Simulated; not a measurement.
## Molecular dynamics, with input and output: SiPH6F (part 1 of 4)

- system: SiPH6F
- method: RKS revPBE/def2-SVP

It belongs to a series of runs on one base structure; here: dynamics from the highest image of the converged band. Figures and captions count atoms from 1; the log counts them from 0 in places.

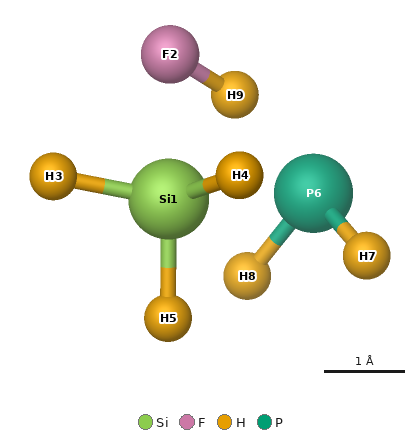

The starting structure (ball-and-stick view, seen at a tilt; atoms are numbered from 1 in the order of the input). Bond lengths as drawn: F–H 1.14 Å, H–P 1.43 Å and H–Si 1.50 to 1.51 Å.

**Input**
```yaml
crystal:
  periodic: [false, false, false]
  atoms:
    - { symbol: Si, position_ang: [-0.187471, -0.163014, 0.056494] }
    - { symbol: F, position_ang: [-0.02149, 1.030312, 1.623065] }
    - { symbol: H, position_ang: [1.279227, -0.42036, 0.273887] }
    - { symbol: H, position_ang: [-0.452824, 0.91271, -0.951572] }
    - { symbol: H, position_ang: [-0.656465, -1.480108, -0.522156] }
    - { symbol: P, position_ang: [-2.577552, -0.173104, 1.4455] }
    - { symbol: H, position_ang: [-2.995018, -0.144626, 0.074922] }
    - { symbol: H, position_ang: [-2.312606, -1.578861, 1.529866] }
    - { symbol: H, position_ang: [-1.114399, 0.70495, 1.714092] }
basis:
  gaussian: { orbitals: def2-SVP }
hamiltonian:
  xc: revpbe
md:
  timestep: 0.5
  n_steps: 200
  ensemble: nve
  temperature: 300.0
  initial_velocities: maxwell_boltzmann
  seed: 7719
```

Launch command:
```bash
dft run input.yaml --threads 1 --pin off --max-ram 2048MiB --backend cpu --events-out ev --progress --plain --runs-dir out
```

**What the program printed**
```
Engine: dft, aarch64-unknown-linux-gnu
Functional definition: revPBE
  parameter kappa = 1.245
  parameter beta = 0.06672455060314922
  exchange = pbe_x(kappa = kappa, mu = beta*pi^2/3)
  correlation = pbe_c(beta = beta)
899 factors; their error is unknown
mean field evaluation 1: about -19965.9729 eV, gradient 2.7e1 eV
mean field evaluation 2: about -19963.4992 eV, gradient 5.1e1 eV
mean field evaluation 4: about -19967.4549 eV, gradient 2.9e0 eV
mean field evaluation 8: about -19967.4894 eV, gradient 5.8e-2 eV
mean field evaluation 16: about -19967.4408 eV, gradient 1.4e-5 eV
mean field -19967.44079043 eV, -733.7899146309 hartree, gradient 1.4e-5 eV, S^2 0.000000; 0 other end points of the search recorded, 0 dependent functions left out
the calculation of the forces begins
reference -19967.44082853 eV, -733.7899160310 hartree; 22, 22 occupied and 58, 58 virtual orbitals, 899 factors
md step     0: t =     0.00 fs  T =   300.0 K  F+E_penalty+E_count = -19967.44079043 eV  E_kin = 0.271446 eV  conserved = -19967.16934444 eV  (25 SCF iters)
these checks for a lower state are left out or cut short: starts, cluster_reference, orbital_swaps, neighbouring_geometries, increment
899 factors; their error is unknown
mean field -19967.43642882 eV, -733.7897543447 hartree, gradient 9.4e-6 eV, S^2 0.000000; 0 other end points of the search recorded, 0 dependent functions left out
the calculation of the forces begins
reference -19967.43646695 eV, -733.7897557460 hartree; 22, 22 occupied and 58, 58 virtual orbitals, 899 factors
md step     1: t =     0.50 fs  T =   295.2 K  F+E_penalty+E_count = -19967.43642882 eV  E_kin = 0.267133 eV  conserved = -19967.16929543 eV  (27 SCF iters)
[... from here on the SCF iterations and repeated set-up lines of each step are left out, up to the last step ...]
md step     2: t =     1.00 fs  T =   282.0 K  F+E_penalty+E_count = -19967.42433316 eV  E_kin = 0.255158 eV  conserved = -19967.16917486 eV  (28 SCF iters)
md step     3: t =     1.50 fs  T =   262.3 K  F+E_penalty+E_count = -19967.40637869 eV  E_kin = 0.237378 eV  conserved = -19967.16900092 eV  (28 SCF iters)
md step     4: t =     2.00 fs  T =   239.2 K  F+E_penalty+E_count = -19967.38527989 eV  E_kin = 0.216478 eV  conserved = -19967.16880228 eV  (28 SCF iters)
md step     5: t =     2.50 fs  T =   216.1 K  F+E_penalty+E_count = -19967.36413747 eV  E_kin = 0.195523 eV  conserved = -19967.16861400 eV  (28 SCF iters)
md step     6: t =     3.00 fs  T =   196.1 K  F+E_penalty+E_count = -19967.34589582 eV  E_kin = 0.177427 eV  conserved = -19967.16846887 eV  (29 SCF iters)
md step     7: t =     3.50 fs  T =   181.7 K  F+E_penalty+E_count = -19967.33282615 eV  E_kin = 0.164435 eV  conserved = -19967.16839065 eV  (30 SCF iters)
md step     8: t =     4.00 fs  T =   174.4 K  F+E_penalty+E_count = -19967.32615266 eV  E_kin = 0.157764 eV  conserved = -19967.16838847 eV  (29 SCF iters)
md step     9: t =     4.50 fs  T =   174.0 K  F+E_penalty+E_count = -19967.32591264 eV  E_kin = 0.157459 eV  conserved = -19967.16845400 eV  (29 SCF iters)
md step    10: t =     5.00 fs  T =   179.6 K  F+E_penalty+E_count = -19967.33107983 eV  E_kin = 0.162514 eV  conserved = -19967.16856545 eV  (29 SCF iters)
md step    11: t =     5.50 fs  T =   189.2 K  F+E_penalty+E_count = -19967.33989977 eV  E_kin = 0.171206 eV  conserved = -19967.16869411 eV  (29 SCF iters)
md step    12: t =     6.00 fs  T =   200.6 K  F+E_penalty+E_count = -19967.35033571 eV  E_kin = 0.181524 eV  conserved = -19967.16881214 eV  (29 SCF iters)
md step    13: t =     6.50 fs  T =   211.8 K  F+E_penalty+E_count = -19967.36050906 eV  E_kin = 0.191611 eV  conserved = -19967.16889854 eV  (29 SCF iters)
md step    14: t =     7.00 fs  T =   221.2 K  F+E_penalty+E_count = -19967.36904327 eV  E_kin = 0.200103 eV  conserved = -19967.16894042 eV  (29 SCF iters)
md step    15: t =     7.50 fs  T =   228.0 K  F+E_penalty+E_count = -19967.37527303 eV  E_kin = 0.206339 eV  conserved = -19967.16893442 eV  (28 SCF iters)
md step    16: t =     8.00 fs  T =   232.6 K  F+E_penalty+E_count = -19967.37931236 eV  E_kin = 0.210429 eV  conserved = -19967.16888386 eV  (28 SCF iters)
md step    17: t =     8.50 fs  T =   235.6 K  F+E_penalty+E_count = -19967.38200992 eV  E_kin = 0.213212 eV  conserved = -19967.16879747 eV  (25 SCF iters)
md step    18: t =     9.00 fs  T =   238.9 K  F+E_penalty+E_count = -19967.38481356 eV  E_kin = 0.216125 eV  conserved = -19967.16868833 eV  (28 SCF iters)
md step    19: t =     9.50 fs  T =   244.2 K  F+E_penalty+E_count = -19967.38955935 eV  E_kin = 0.220986 eV  conserved = -19967.16857363 eV  (29 SCF iters)
md step    20: t =    10.00 fs  T =   253.9 K  F+E_penalty+E_count = -19967.39819167 eV  E_kin = 0.229716 eV  conserved = -19967.16847526 eV  (28 SCF iters)
md step    21: t =    10.50 fs  T =   269.7 K  F+E_penalty+E_count = -19967.41242033 eV  E_kin = 0.244004 eV  conserved = -19967.16841586 eV  (28 SCF iters)
md step    22: t =    11.00 fs  T =   292.8 K  F+E_penalty+E_count = -19967.43335832 eV  E_kin = 0.264941 eV  conserved = -19967.16841752 eV  (29 SCF iters)
md step    23: t =    11.50 fs  T =   323.5 K  F+E_penalty+E_count = -19967.46119821 eV  E_kin = 0.292709 eV  conserved = -19967.16848969 eV  (28 SCF iters)
md step    24: t =    12.00 fs  T =   360.8 K  F+E_penalty+E_count = -19967.49504944 eV  E_kin = 0.326421 eV  conserved = -19967.16862880 eV  (29 SCF iters)
md step    25: t =    12.50 fs  T =   402.5 K  F+E_penalty+E_count = -19967.53301185 eV  E_kin = 0.364202 eV  conserved = -19967.16881017 eV  (28 SCF iters)
md step    26: t =    13.00 fs  T =   446.0 K  F+E_penalty+E_count = -19967.57254968 eV  E_kin = 0.403557 eV  conserved = -19967.16899288 eV  (28 SCF iters)
md step    27: t =    13.50 fs  T =   488.5 K  F+E_penalty+E_count = -19967.61111092 eV  E_kin = 0.441981 eV  conserved = -19967.16912968 eV  (28 SCF iters)
md step    28: t =    14.00 fs  T =   527.9 K  F+E_penalty+E_count = -19967.64683818 eV  E_kin = 0.477657 eV  conserved = -19967.16918130 eV  (28 SCF iters)
md step    29: t =    14.50 fs  T =   563.7 K  F+E_penalty+E_count = -19967.67914377 eV  E_kin = 0.510010 eV  conserved = -19967.16913387 eV  (28 SCF iters)
md step    30: t =    15.00 fs  T =   596.7 K  F+E_penalty+E_count = -19967.70891196 eV  E_kin = 0.539907 eV  conserved = -19967.16900472 eV  (27 SCF iters)
md step    31: t =    15.50 fs  T =   629.3 K  F+E_penalty+E_count = -19967.73821505 eV  E_kin = 0.569374 eV  conserved = -19967.16884077 eV  (27 SCF iters)
md step    32: t =    16.00 fs  T =   664.1 K  F+E_penalty+E_count = -19967.76960524 eV  E_kin = 0.600904 eV  conserved = -19967.16870153 eV  (27 SCF iters)
md step    33: t =    16.50 fs  T =   703.6 K  F+E_penalty+E_count = -19967.80524066 eV  E_kin = 0.636609 eV  conserved = -19967.16863162 eV  (27 SCF iters)
md step    34: t =    17.00 fs  T =   748.8 K  F+E_penalty+E_count = -19967.84619991 eV  E_kin = 0.677552 eV  conserved = -19967.16864840 eV  (27 SCF iters)
md step    35: t =    17.50 fs  T =   799.6 K  F+E_penalty+E_count = -19967.89221744 eV  E_kin = 0.723479 eV  conserved = -19967.16873855 eV  (26 SCF iters)
md step    36: t =    18.00 fs  T =   854.3 K  F+E_penalty+E_count = -19967.94187998 eV  E_kin = 0.773010 eV  conserved = -19967.16886992 eV  (27 SCF iters)
md step    37: t =    18.50 fs  T =   910.8 K  F+E_penalty+E_count = -19967.99311841 eV  E_kin = 0.824112 eV  conserved = -19967.16900660 eV  (27 SCF iters)
md step    38: t =    19.00 fs  T =   966.7 K  F+E_penalty+E_count = -19968.04376604 eV  E_kin = 0.874645 eV  conserved = -19967.16912060 eV  (27 SCF iters)
md step    39: t =    19.50 fs  T =  1019.9 K  F+E_penalty+E_count = -19968.09200616 eV  E_kin = 0.922810 eV  conserved = -19967.16919598 eV  (27 SCF iters)
md step    40: t =    20.00 fs  T =  1069.2 K  F+E_penalty+E_count = -19968.13663848 eV  E_kin = 0.967411 eV  conserved = -19967.16922717 eV  (27 SCF iters)
md step    41: t =    20.50 fs  T =  1114.0 K  F+E_penalty+E_count = -19968.17717636 eV  E_kin = 1.007960 eV  conserved = -19967.16921672 eV  (27 SCF iters)
md step    42: t =    21.00 fs  T =  1154.5 K  F+E_penalty+E_count = -19968.21381495 eV  E_kin = 1.044642 eV  conserved = -19967.16917293 eV  (27 SCF iters)
md step    43: t =    21.50 fs  T =  1191.6 K  F+E_penalty+E_count = -19968.24731041 eV  E_kin = 1.078204 eV  conserved = -19967.16910672 eV  (27 SCF iters)
md step    44: t =    22.00 fs  T =  1226.5 K  F+E_penalty+E_count = -19968.27880357 eV  E_kin = 1.109773 eV  conserved = -19967.16903061 eV  (27 SCF iters)
md step    45: t =    22.50 fs  T =  1260.6 K  F+E_penalty+E_count = -19968.30961235 eV  E_kin = 1.140653 eV  conserved = -19967.16895895 eV  (27 SCF iters)
md step    46: t =    23.00 fs  T =  1295.4 K  F+E_penalty+E_count = -19968.34101000 eV  E_kin = 1.172107 eV  conserved = -19967.16890322 eV  (27 SCF iters)
md step    47: t =    23.50 fs  T =  1331.9 K  F+E_penalty+E_count = -19968.37402327 eV  E_kin = 1.205147 eV  conserved = -19967.16887591 eV  (27 SCF iters)
md step    48: t =    24.00 fs  T =  1370.8 K  F+E_penalty+E_count = -19968.40924773 eV  E_kin = 1.240362 eV  conserved = -19967.16888557 eV  (27 SCF iters)
md step    49: t =    24.50 fs  T =  1412.2 K  F+E_penalty+E_count = -19968.44670643 eV  E_kin = 1.277768 eV  conserved = -19967.16893889 eV  (27 SCF iters)
md step    50: t =    25.00 fs  T =  1455.2 K  F+E_penalty+E_count = -19968.48575211 eV  E_kin = 1.316715 eV  conserved = -19967.16903753 eV  (27 SCF iters)
md step    51: t =    25.50 fs  T =  1498.5 K  F+E_penalty+E_count = -19968.52504490 eV  E_kin = 1.355868 eV  conserved = -19967.16917738 eV  (27 SCF iters)
md step    52: t =    26.00 fs  T =  1539.9 K  F+E_penalty+E_count = -19968.56264126 eV  E_kin = 1.393300 eV  conserved = -19967.16934175 eV  (27 SCF iters)
md step    53: t =    26.50 fs  T =  1576.8 K  F+E_penalty+E_count = -19968.59626106 eV  E_kin = 1.426760 eV  conserved = -19967.16950077 eV  (27 SCF iters)
md step    54: t =    27.00 fs  T =  1607.1 K  F+E_penalty+E_count = -19968.62375804 eV  E_kin = 1.454145 eV  conserved = -19967.16961336 eV  (27 SCF iters)
md step    55: t =    27.50 fs  T =  1629.2 K  F+E_penalty+E_count = -19968.64374406 eV  E_kin = 1.474105 eV  conserved = -19967.16963944 eV  (25 SCF iters)
md step    56: t =    28.00 fs  T =  1643.0 K  F+E_penalty+E_count = -19968.65617303 eV  E_kin = 1.486612 eV  conserved = -19967.16956058 eV  (28 SCF iters)
md step    57: t =    28.50 fs  T =  1650.2 K  F+E_penalty+E_count = -19968.66257658 eV  E_kin = 1.493178 eV  conserved = -19967.16939868 eV  (28 SCF iters)
md step    58: t =    29.00 fs  T =  1653.9 K  F+E_penalty+E_count = -19968.66568671 eV  E_kin = 1.496468 eV  conserved = -19967.16921885 eV  (28 SCF iters)
md step    59: t =    29.50 fs  T =  1657.1 K  F+E_penalty+E_count = -19968.66844393 eV  E_kin = 1.499343 eV  conserved = -19967.16910129 eV  (27 SCF iters)
md step    60: t =    30.00 fs  T =  1661.9 K  F+E_penalty+E_count = -19968.67279393 eV  E_kin = 1.503695 eV  conserved = -19967.16909917 eV  (27 SCF iters)
md step    61: t =    30.50 fs  T =  1668.5 K  F+E_penalty+E_count = -19968.67889240 eV  E_kin = 1.509683 eV  conserved = -19967.16920895 eV  (27 SCF iters)
md step    62: t =    31.00 fs  T =  1675.2 K  F+E_penalty+E_count = -19968.68515569 eV  E_kin = 1.515781 eV  conserved = -19967.16937425 eV  (27 SCF iters)
md step    63: t =    31.50 fs  T =  1679.4 K  F+E_penalty+E_count = -19968.68910436 eV  E_kin = 1.519586 eV  conserved = -19967.16951811 eV  (27 SCF iters)
md step    64: t =    32.00 fs  T =  1678.7 K  F+E_penalty+E_count = -19968.68852143 eV  E_kin = 1.518941 eV  conserved = -19967.16958083 eV  (28 SCF iters)
md step    65: t =    32.50 fs  T =  1672.0 K  F+E_penalty+E_count = -19968.68237624 eV  E_kin = 1.512837 eV  conserved = -19967.16953967 eV  (27 SCF iters)
md step    66: t =    33.00 fs  T =  1659.8 K  F+E_penalty+E_count = -19968.67121375 eV  E_kin = 1.501808 eV  conserved = -19967.16940534 eV  (27 SCF iters)
md step    67: t =    33.50 fs  T =  1644.3 K  F+E_penalty+E_count = -19968.65702427 eV  E_kin = 1.487815 eV  conserved = -19967.16920965 eV  (27 SCF iters)
md step    68: t =    34.00 fs  T =  1628.8 K  F+E_penalty+E_count = -19968.64277710 eV  E_kin = 1.473786 eV  conserved = -19967.16899137 eV  (27 SCF iters)
md step    69: t =    34.50 fs  T =  1616.9 K  F+E_penalty+E_count = -19968.63182867 eV  E_kin = 1.463042 eV  conserved = -19967.16878686 eV  (26 SCF iters)
md step    70: t =    35.00 fs  T =  1612.2 K  F+E_penalty+E_count = -19968.62735687 eV  E_kin = 1.458734 eV  conserved = -19967.16862252 eV  (27 SCF iters)
md step    71: t =    35.50 fs  T =  1617.3 K  F+E_penalty+E_count = -19968.63191992 eV  E_kin = 1.463403 eV  conserved = -19967.16851706 eV  (28 SCF iters)
md step    72: t =    36.00 fs  T =  1634.2 K  F+E_penalty+E_count = -19968.64716185 eV  E_kin = 1.478684 eV  conserved = -19967.16847742 eV  (27 SCF iters)
md step    73: t =    36.50 fs  T =  1663.5 K  F+E_penalty+E_count = -19968.67367920 eV  E_kin = 1.505176 eV  conserved = -19967.16850328 eV  (27 SCF iters)
md step    74: t =    37.00 fs  T =  1704.7 K  F+E_penalty+E_count = -19968.71101336 eV  E_kin = 1.542425 eV  conserved = -19967.16858863 eV  (26 SCF iters)
md step    75: t =    37.50 fs  T =  1756.2 K  F+E_penalty+E_count = -19968.75773941 eV  E_kin = 1.589016 eV  conserved = -19967.16872374 eV  (28 SCF iters)
md step    76: t =    38.00 fs  T =  1815.5 K  F+E_penalty+E_count = -19968.81162080 eV  E_kin = 1.642725 eV  conserved = -19967.16889560 eV  (27 SCF iters)
md step    77: t =    38.50 fs  T =  1879.6 K  F+E_penalty+E_count = -19968.86981655 eV  E_kin = 1.700727 eV  conserved = -19967.16908929 eV  (27 SCF iters)
md step    78: t =    39.00 fs  T =  1945.0 K  F+E_penalty+E_count = -19968.92913366 eV  E_kin = 1.759848 eV  conserved = -19967.16928538 eV  (28 SCF iters)
md step    79: t =    39.50 fs  T =  2008.0 K  F+E_penalty+E_count = -19968.98633852 eV  E_kin = 1.816876 eV  conserved = -19967.16946264 eV  (28 SCF iters)
md step    80: t =    40.00 fs  T =  2065.5 K  F+E_penalty+E_count = -19969.03851790 eV  E_kin = 1.868922 eV  conserved = -19967.16959616 eV  (28 SCF iters)
md step    81: t =    40.50 fs  T =  2115.1 K  F+E_penalty+E_count = -19969.08348142 eV  E_kin = 1.913821 eV  conserved = -19967.16966056 eV  (28 SCF iters)
md step    82: t =    41.00 fs  T =  2155.7 K  F+E_penalty+E_count = -19969.12015222 eV  E_kin = 1.950514 eV  conserved = -19967.16963800 eV  (28 SCF iters)
md step    83: t =    41.50 fs  T =  2187.5 K  F+E_penalty+E_count = -19969.14884431 eV  E_kin = 1.979321 eV  conserved = -19967.16952357 eV  (27 SCF iters)
md step    84: t =    42.00 fs  T =  2212.6 K  F+E_penalty+E_count = -19969.17131073 eV  E_kin = 2.001975 eV  conserved = -19967.16933609 eV  (28 SCF iters)
md step    85: t =    42.50 fs  T =  2233.9 K  F+E_penalty+E_count = -19969.19043425 eV  E_kin = 2.021315 eV  conserved = -19967.16911882 eV  (27 SCF iters)
md step    86: t =    43.00 fs  T =  2255.3 K  F+E_penalty+E_count = -19969.20953457 eV  E_kin = 2.040600 eV  conserved = -19967.16893433 eV  (27 SCF iters)
md step    87: t =    43.50 fs  T =  2279.5 K  F+E_penalty+E_count = -19969.23141005 eV  E_kin = 2.062568 eV  conserved = -19967.16884161 eV  (28 SCF iters)
md step    88: t =    44.00 fs  T =  2308.3 K  F+E_penalty+E_count = -19969.25743044 eV  E_kin = 2.088558 eV  conserved = -19967.16887290 eV  (27 SCF iters)
md step    89: t =    44.50 fs  T =  2340.8 K  F+E_penalty+E_count = -19969.28703941 eV  E_kin = 2.118019 eV  conserved = -19967.16901992 eV  (27 SCF iters)
md step    90: t =    45.00 fs  T =  2374.7 K  F+E_penalty+E_count = -19969.31787843 eV  E_kin = 2.148642 eV  conserved = -19967.16923690 eV  (27 SCF iters)
md step    91: t =    45.50 fs  T =  2406.0 K  F+E_penalty+E_count = -19969.34646580 eV  E_kin = 2.177002 eV  conserved = -19967.16946383 eV  (27 SCF iters)
md step    92: t =    46.00 fs  T =  2430.8 K  F+E_penalty+E_count = -19969.36912031 eV  E_kin = 2.199472 eV  conserved = -19967.16964812 eV  (28 SCF iters)
md step    93: t =    46.50 fs  T =  2445.8 K  F+E_penalty+E_count = -19969.38279786 eV  E_kin = 2.213044 eV  conserved = -19967.16975391 eV  (25 SCF iters)
md step    94: t =    47.00 fs  T =  2449.0 K  F+E_penalty+E_count = -19969.38565614 eV  E_kin = 2.215887 eV  conserved = -19967.16976949 eV  (28 SCF iters)
md step    95: t =    47.50 fs  T =  2439.8 K  F+E_penalty+E_count = -19969.37729016 eV  E_kin = 2.207594 eV  conserved = -19967.16969594 eV  (27 SCF iters)
md step    96: t =    48.00 fs  T =  2419.5 K  F+E_penalty+E_count = -19969.35871729 eV  E_kin = 2.189169 eV  conserved = -19967.16954812 eV  (28 SCF iters)
md step    97: t =    48.50 fs  T =  2390.3 K  F+E_penalty+E_count = -19969.33215546 eV  E_kin = 2.162806 eV  conserved = -19967.16934965 eV  (28 SCF iters)
md step    98: t =    49.00 fs  T =  2355.7 K  F+E_penalty+E_count = -19969.30065470 eV  E_kin = 2.131524 eV  conserved = -19967.16913039 eV  (28 SCF iters)
md step    99: t =    49.50 fs  T =  2319.5 K  F+E_penalty+E_count = -19969.26762869 eV  E_kin = 2.098708 eV  conserved = -19967.16892100 eV  (27 SCF iters)
md step   100: t =    50.00 fs  T =  2285.1 K  F+E_penalty+E_count = -19969.23635701 eV  E_kin = 2.067606 eV  conserved = -19967.16875053 eV  (28 SCF iters)
md step   101: t =    50.50 fs  T =  2255.6 K  F+E_penalty+E_count = -19969.20952781 eV  E_kin = 2.040888 eV  conserved = -19967.16863959 eV  (28 SCF iters)
md step   102: t =    51.00 fs  T =  2232.8 K  F+E_penalty+E_count = -19969.18890036 eV  E_kin = 2.020300 eV  conserved = -19967.16859993 eV  (28 SCF iters)
md step   103: t =    51.50 fs  T =  2217.6 K  F+E_penalty+E_count = -19969.17512123 eV  E_kin = 2.006489 eV  conserved = -19967.16863189 eV  (28 SCF iters)
md step   104: t =    52.00 fs  T =  2209.3 K  F+E_penalty+E_count = -19969.16770918 eV  E_kin = 1.998982 eV  conserved = -19967.16872745 eV  (28 SCF iters)
md step   105: t =    52.50 fs  T =  2206.3 K  F+E_penalty+E_count = -19969.16518121 eV  E_kin = 1.996310 eV  conserved = -19967.16887125 eV  (28 SCF iters)
md step   106: t =    53.00 fs  T =  2206.2 K  F+E_penalty+E_count = -19969.16529433 eV  E_kin = 1.996251 eV  conserved = -19967.16904314 eV  (27 SCF iters)
```

The revPBE/def2-SVP dynamics run behind this (9 atoms in its input) took 7.2 min of wall time on one thread of Arm Neoverse V1, with a peak memory of 0.16 GiB. The host was shared, so the time is rough. The program was a development build.
